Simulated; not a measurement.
# I(V) of Ag(100) / 3 layers LiH / Ag(100), part 2 of 2

How does Ag(100) / 3 layers LiH / Ag(100) conduct as the bias rises, and where does the voltage fall?

unnamed code; plane-wave DFT, PBE+D3(BJ), PAW files; relaxation of a short slab with its lowest layers held; PAW set soft_1 (the session's first sound run).

So far. Step 2 (Relaxing the junction's middle): One spacing between layers goes from 2.90 Å at the start to 1.93 Å. The largest force component on a free atom ends at 0.016 eV/Å, under the tolerance of 0.03, after 16 steps.

**3. Under bias**

This step: plane-wave DFT, PBE, PAW files; density and current solved under bias between two reservoirs (Landauer), middle relaxed in a short slab, bulk layers laid on; PAW set soft_1.

System of this step: Ag(100) / 3 layers LiH / Ag(100). The cell holds 31 atoms: 25 Ag, 3 H and 3 Li. Its edges and angles: a = 2.889 Å, b = 2.889 Å, c = 68.735 Å, α = 90.0°, β = 90.0°, γ = 90.0°. It derives from LiH and Ag. Regions: left lead, 13 atoms (13 Ag); barrier, 6 atoms (3 H and 3 Li); right lead, 12 atoms (12 Ag). Vacuum lies along c.

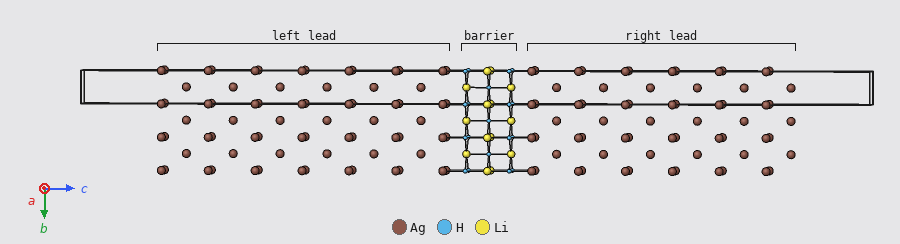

The cell of this step (silver brown, hydrogen blue, lithium yellow). 1×3×1 cells are drawn. Some periodic images of atoms are drawn too.

input.yaml

```yaml
crystal:
  lattice:
    - [2.8893797293, 0.0, 0.0]
    - [0.0, 2.8893797293, 0.0]
    - [0.0, 0.0, 68.73531417]
  atoms:
    - { symbol: Ag, position: [0.0, 0.0, 0.1018399361] }
    - { symbol: Ag, position: [0.5, 0.5, 0.1315641037] }
    - { symbol: Ag, position: [0.0, 0.0, 0.1612882713] }
    - { symbol: Ag, position: [0.5, 0.5, 0.1910124389] }
    - { symbol: Ag, position: [0.0, 0.0, 0.2207366065] }
    - { symbol: Ag, position: [0.5, 0.5, 0.2504607742] }
    - { symbol: Ag, position: [0.0, 0.0, 0.2801849418] }
    - { symbol: Ag, position: [0.5, 0.5, 0.3099091094] }
    - { symbol: Ag, position: [0.0, 0.0, 0.339633277] }
    - { symbol: Ag, position: [0.5, 0.5, 0.3693574447] }
    - { symbol: Ag, position: [0.0, 0.0, 0.3990816123] }
    - { symbol: Ag, position: [0.5, 0.5, 0.4290283669] }
    - { symbol: Ag, position: [0.0, 0.0, 0.4586025173] }
    - { symbol: H, position: [0.0, 0.0, 0.4870842945] }
    - { symbol: Li, position: [0.5, 0.5, 0.4866087528] }
    - { symbol: H, position: [0.5, 0.5, 0.5149353698] }
    - { symbol: Li, position: [0.0, 0.0, 0.5149711777] }
    - { symbol: H, position: [0.0, 0.0, 0.5427322175] }
    - { symbol: Li, position: [0.5, 0.5, 0.5432910824] }
    - { symbol: Ag, position: [0.0, 0.0, 0.5713038533] }
    - { symbol: Ag, position: [0.5, 0.5, 0.6009183877] }
    - { symbol: Ag, position: [0.0, 0.0, 0.6306425553] }
    - { symbol: Ag, position: [0.5, 0.5, 0.660366723] }
    - { symbol: Ag, position: [0.0, 0.0, 0.6900908906] }
    - { symbol: Ag, position: [0.5, 0.5, 0.7198150582] }
    - { symbol: Ag, position: [0.0, 0.0, 0.7495392258] }
    - { symbol: Ag, position: [0.5, 0.5, 0.7792633935] }
    - { symbol: Ag, position: [0.0, 0.0, 0.8089875611] }
    - { symbol: Ag, position: [0.5, 0.5, 0.8387117287] }
    - { symbol: Ag, position: [0.0, 0.0, 0.8684358963] }
    - { symbol: Ag, position: [0.5, 0.5, 0.8981600639] }
kpoints:
  mp_grid: { grid: [7, 7, 1] }
hamiltonian:
  xc: pbe
  pseudopotentials: { kind: paw, paw: { folder: soft_1 } }
scf:
  occupations: { method: fermi_dirac, width: 0.1 }
  max_iter: 80
output:
  current_voltage:
    leads: [[4, 6], [25, 27]]
    bias: [0.25, 0.5, 1.0]
    kmesh: [18, 18]
    de: 0.036
    electrode_ends: [12, 19]
  write_potential: true
  write_density: true
  volumetric_format: npy
  elf: true
```

Run with:

```sh
$ dft run input.yaml --threads 4 --pin off --max-ram 15360MiB --backend cpu --events-out ev --progress --plain --runs-dir out
```

Numbers of over 12 decimals in the logs are rounded to 6 here.

The program printed:

```text
[...]
Crystal: 31 atoms, lattice volume = 573.838 Å³
Basis set: ecut = 420 eV, 11137 PW (Γ)
Bands: 293, of which v1, the nominal top of the filled ones, is band 244 counted from 1 (243 counted from 0)
Symmetry: 8 space group operations
[...]
k-points: 10 of 49
[...]
SCF iter   1: F=—  HF=-190439.760084 eV  |F-HF|=—  |Δ(HF+E_count)|=         —  Δρ=7.10e-2  dr2=4.43e2  ethr=3.10e-3  ⟨swp⟩=6.2  Hψ=10332  notcnv=0  defer=106
[...]
SCF iter  12: F=-190428.417897 eV  HF=-190428.417897 eV  |F-HF|=1.09e-8  |Δ(HF+E_count)|=   2.12e-8  Δρ=1.70e-6  dr2=2.32e-8  ethr=2.05e-11  ⟨swp⟩=13.6  Hψ=14520  notcnv=0
SCF 1 converged in 12 iterations: F = -190428.417897 eV  dr2 = 2.32e-8
[...]
bias +0 V, iteration  1: dr2 4.81e-2 eV, mean Fermi level 12.3755 eV
bias +0 V, iteration  2: dr2 8.52e-3 eV, mean Fermi level 12.3715 eV
bias +0 V, iteration  3: dr2 1.36e-4 eV, mean Fermi level 12.3738 eV
bias +0 V, iteration  4: dr2 2.00e-5 eV, mean Fermi level 12.3746 eV
bias +0 V, iteration  5: dr2 1.15e-6 eV, mean Fermi level 12.3749 eV
bias +0 V, iteration  6: dr2 1.78e-7 eV, mean Fermi level 12.3752 eV
bias +0 V, iteration  7: dr2 2.39e-8 eV, mean Fermi level 12.3753 eV
bias +0.25 V, iteration  1: dr2 8.23e0 eV, mean Fermi level 12.3691 eV
bias +0.25 V, iteration  2: dr2 7.45e-1 eV, mean Fermi level 12.3704 eV
bias +0.25 V, iteration  3: dr2 1.49e-2 eV, mean Fermi level 12.3712 eV
bias +0.25 V, iteration  4: dr2 2.05e-4 eV, mean Fermi level 12.3711 eV
bias +0.25 V, iteration  5: dr2 7.36e-6 eV, mean Fermi level 12.3712 eV
bias +0.25 V, iteration  6: dr2 1.62e-6 eV, mean Fermi level 12.3712 eV
bias +0.25 V, iteration  7: dr2 3.79e-8 eV, mean Fermi level 12.3712 eV
bias +0.5 V, iteration  1: dr2 1.66e-5 eV, mean Fermi level 12.3671 eV
bias +0.5 V, iteration  2: dr2 1.99e-6 eV, mean Fermi level 12.3671 eV
bias +0.5 V, iteration  3: dr2 3.31e-7 eV, mean Fermi level 12.3671 eV
bias +0.5 V, iteration  4: dr2 1.26e-8 eV, mean Fermi level 12.3670 eV
bias +1 V, iteration  1: dr2 7.54e-4 eV, mean Fermi level 12.3599 eV
bias +1 V, iteration  2: dr2 2.19e-4 eV, mean Fermi level 12.3603 eV
bias +1 V, iteration  3: dr2 3.85e-6 eV, mean Fermi level 12.3607 eV
bias +1 V, iteration  4: dr2 1.50e-6 eV, mean Fermi level 12.3607 eV
bias +1 V, iteration  5: dr2 6.24e-8 eV, mean Fermi level 12.3607 eV
transmission: 220 of 2200 steps passed
transmission: 440 of 2200 steps passed
[...]
transmission: 2200 of 2200 steps passed
WARN: The output density's exchange-correlation potential varies sharply where the density is thin. Do not read a vacuum level from v_tot or v_xc, or from such a field of the output density. On a cell that repeats whose density bears no net charge and no dipole along the vacuum's axis use v_es (v_loc + v_h of the components); under efield.dipole_correction with no amplitude use v_es + v_field, which holds any externa [...]
SCF converged after 12 iterations
Free energy (F): -190428.417897 eV
[...]
Internal energy: -190428.248378 eV  (E = F + TS)
E sigma→0 (E₀):  -190428.333138 eV
Entropy (-TS):   -0.169519 eV (-5.468 meV/atom)
Fermi energy:    12.370762 eV
[...]
--- Band table (eV; the first three rows and the last of 10) ---
  k-point 0: bands = [... 240 lower, 9.4618, 9.4618, 9.5439, 9.5439, 9.5536, 9.5536, 9.8913, 10.2131, ... 45 higher]
  k-point 1: bands = [... 240 lower, 9.4626, 9.5175, 9.5300, 9.5636, 9.9087, 10.2144, 10.6868, 11.0056, ... 45 higher]
  k-point 2: bands = [... 240 lower, 9.4544, 9.7411, 10.0848, 10.4699, 10.9236, 11.3039, 11.8690, 12.2200, ... 45 higher]
  k-point 9: bands = [... 240 lower, 14.3544, 14.5867, 14.6626, 14.6810, 14.8831, 14.9561, 15.1383, 15.1512, ... 45 higher]
--- Current–voltage curve ---
  leads      : [4, 6] from 7.00 to 27.43 and [25, 27] from 39.27 to 61.74 Å, reservoirs outside 20.00 and 47.44
  electrodes : end at 31.52 and 39.27 Å
  density    : 315 bands, filled at a thermal energy of 1.000e-1 eV; current at 300 K
  bias (V)   current (A)   every other point   every other energy   edges, levels   drop (V)   electrons moved   misfit (meV)   iterations
        +0      0.0000e0            0.0000e0             0.0000e0        0.0000e0     +0.000            0.00e0           66.8   7
     +0.25     1.9681e-6           1.9614e-6            1.9680e-6      6.9230e-10     +0.230           2.64e-3           66.5   7
      +0.5     3.9377e-6           3.9271e-6            3.9377e-6      1.3152e-10     +0.459           5.28e-3           66.3   4
        +1     7.8932e-6           7.8755e-6            7.8932e-6       1.4345e-9     +0.915           1.05e-2           65.5   5
  At 0 V the conductance is 7.8692e-6 S, 9.4259e13 S/m².
```

Wall time 14 min (4 threads of Arm Neoverse V1, shared host); peak memory 4.5 GiB.

This step gave:

* free energy: -190428.4179 eV
* energy at zero smearing: -190428.3331 eV
* Fermi energy: 12.37 eV
* conductance at 0 V: 9.43e13 S/m²
* conductance at 0 V per cell: 0.1016 G₀
* current at 0.25 V: 1.97e-6 A
* voltage drop at 0.25 V: 0.2295 V
* current at 0.5 V: 3.94e-6 A
* voltage drop at 0.5 V: 0.4587 V
* current at 1 V: 7.89e-6 A
* voltage drop at 1 V: 0.9153 V
* cell area: 8.349 Å²
* I/V at the lowest positive bias, per cell: 0.1016 G₀

Cell area 8.349 Å². Table of current through one cell, I by bias:

```csv
bias (V),"current through one cell, I (μA)"
0.000,0
0.250,1.97
0.500,3.94
1.000,7.89
```

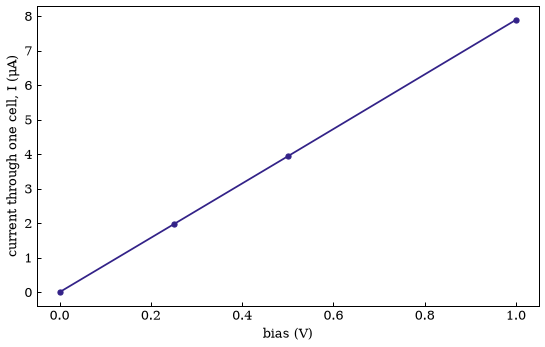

Current through one cell, I, plotted against bias.

Curves for up to five of the biases; the window between the two Fermi levels is ±V/2. Transmission per spin, zone mean against energy, zero at the mean Fermi level; read off at these points:

```csv
energy (eV),0 V,0.25 V,0.5 V,1 V
-0.75,-,-,-,0.0925
-0.50,-,-,0.0947,0.0942
-0.25,0.0990,0.0976,0.0974,0.0973
0.00,0.102,0.102,0.102,0.101
0.25,0.107,0.107,0.107,0.106
0.50,-,-,0.113,0.113
0.75,-,-,-,0.120
```

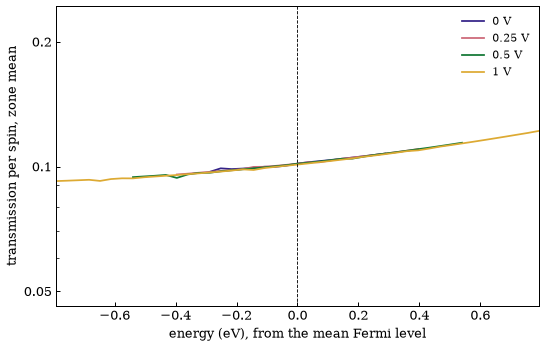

Transmission per spin, zone mean against energy.

The open channels of the leads at 0 V, zone mean by energy, zero at the Fermi level:

```csv
energy (eV),channels left,channels right
-0.288,0.892,0.904
-0.252,0.904,0.904
-0.216,0.904,0.904
-0.180,0.904,0.904
-0.144,0.904,0.904
-0.108,0.904,0.904
-0.072,0.892,0.904
-0.036,0.904,0.880
0.000,0.904,0.929
0.036,0.929,0.929
0.072,0.929,0.954
0.108,0.954,0.954
0.144,0.954,0.954
0.180,0.954,0.954
0.216,0.954,0.954
0.252,0.941,0.929
0.288,0.929,0.941
```

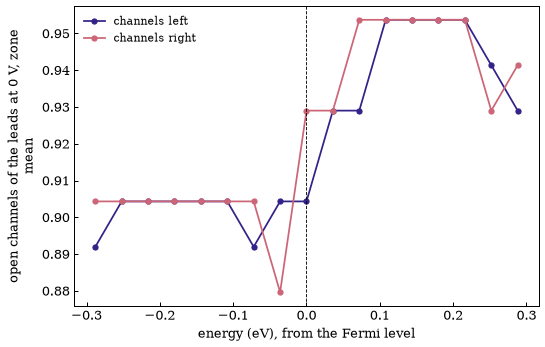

Open channels of the leads at 0 V, zone mean against energy.

The Hartree potential energy less that at 0 V, planar mean by z:

```csv
z (Å),0.25 V (eV),0.5 V (eV),1 V (eV)
0,-0.00169,-0.00278,-0.0124
5,0.106,0.214,0.425
10,0.117,0.235,0.471
15,0.115,0.229,0.458
20,0.110,0.219,0.439
25,0.110,0.220,0.442
30,0.107,0.214,0.428
35,0.00836,0.0178,0.0415
40,-0.116,-0.233,-0.463
45,-0.118,-0.236,-0.469
50,-0.117,-0.235,-0.468
55,-0.121,-0.243,-0.488
60,-0.126,-0.253,-0.505
65,-0.0847,-0.170,-0.348
```

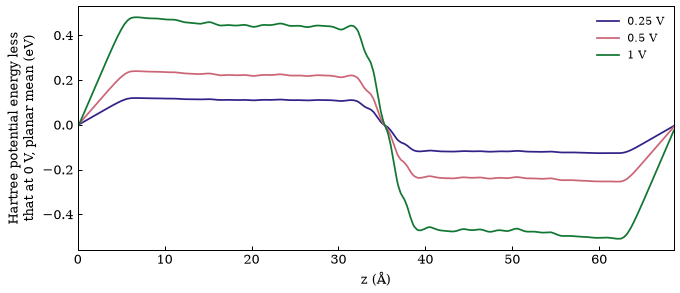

Hartree potential energy less that at 0 V, planar mean against z.

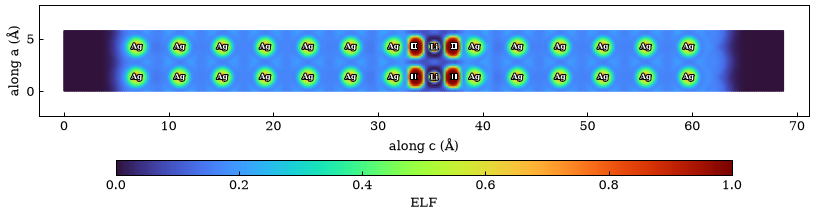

ELF in the ca plane at fractional y = 0.000, with atoms of Ag and H and Li within 0.2 Å of it. It is the smooth field of the valence electrons, not physical close to the nuclei. The map starts off the cell's origin, so that atoms lie inside it.

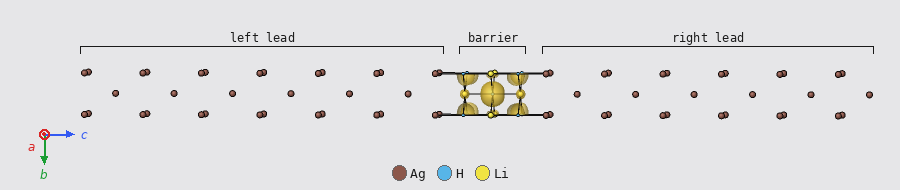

Surface of ELF = 0.85.

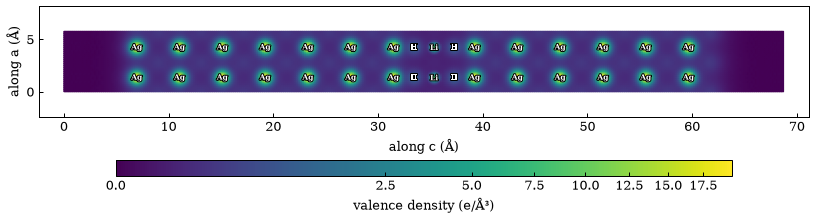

Valence density in the ca plane at fractional y = 0.000, with atoms of Ag and H and Li within 0.2 Å of it. It is the smooth field of the valence electrons, not physical close to the nuclei. The map starts off the cell's origin, so that atoms lie inside it. The colour scale is stretched toward low values.

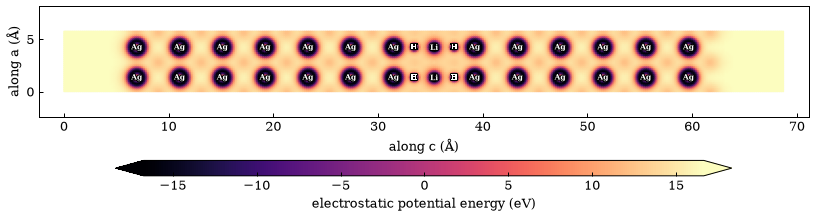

Electrostatic potential energy in the ca plane at fractional y = 0.000, with atoms of Ag and H and Li within 0.2 Å of it. With pseudopotentials it is smooth inside the atoms' cores, unlike the true potential. The map starts off the cell's origin, so that atoms lie inside it.

The biased cycles converged, and the potential of a lead differs from one period to the next by at most 67 meV, more than the few hundredths of an eV wanted.

By hand: at 1 V the transmission averages 0.102 per spin between −V/2 and V/2, so I ≈ G0 T V = 7.748×10⁻⁵ S × 0.102 × 1 V = 7.9e-6 A, against 7.9e-6 A from the program's sum.

**4. Slope of the curve**

This step: plane-wave DFT, PBE, PAW files; density and current solved under bias between two reservoirs (Landauer), differences of the sweep; PAW set soft_1.

The dI/dV by differences by bias:

```csv
bias (V),dI/dV by differences (G0 a cell)
0.125,0.102
0.375,0.102
0.750,0.102
```

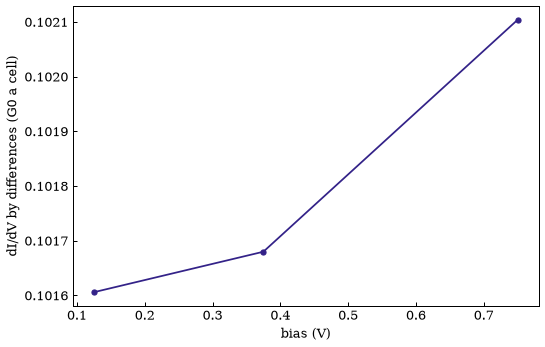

dI/dV by differences, plotted against bias.

**5. Summary of results**

```json
{"conductance at 0 V": "9.4e13 S/m²", "current density at 0.25 V": "2.36e13 A/m²", "current density at 0.5 V": "4.72e13 A/m²", "current density at 1 V": "9.45e13 A/m²", "voltage drop at 1 V": "0.915 V"}
```

The junction passes 9.5e13 A/m² at 1 V and has a conductance of 9.4e13 S/m² at 0 V. With 0.10 G0 per surface cell the junction lies between tunnelling and contact. 91.5 % of the bias falls between the cuts in the two leads at 1 V, the rest at the reservoirs. I/V changes by a factor of 1.0 from 0.25 to 1 V: the curve is close to ohmic. The leads' potential fails to repeat by up to 67 meV, more than the few hundredths of an eV wanted. On every other k-point the current differs by up to 0.34 % (at 0.25 V), a sign, though no proof, that the mesh serves. So thin a layer is no tunnel barrier yet. The LiH is strained by 0.078 % in plane.

[Logs are printed without paths, hosts, clocks, repeated set-up lines and the standing remarks that a program may print on its own settings, such as how far it seeks lower states.]

[Hosts, paths, dates, database ids (printed as entryN), source tags and the programs' standing remarks are cut or masked in the printed files.]
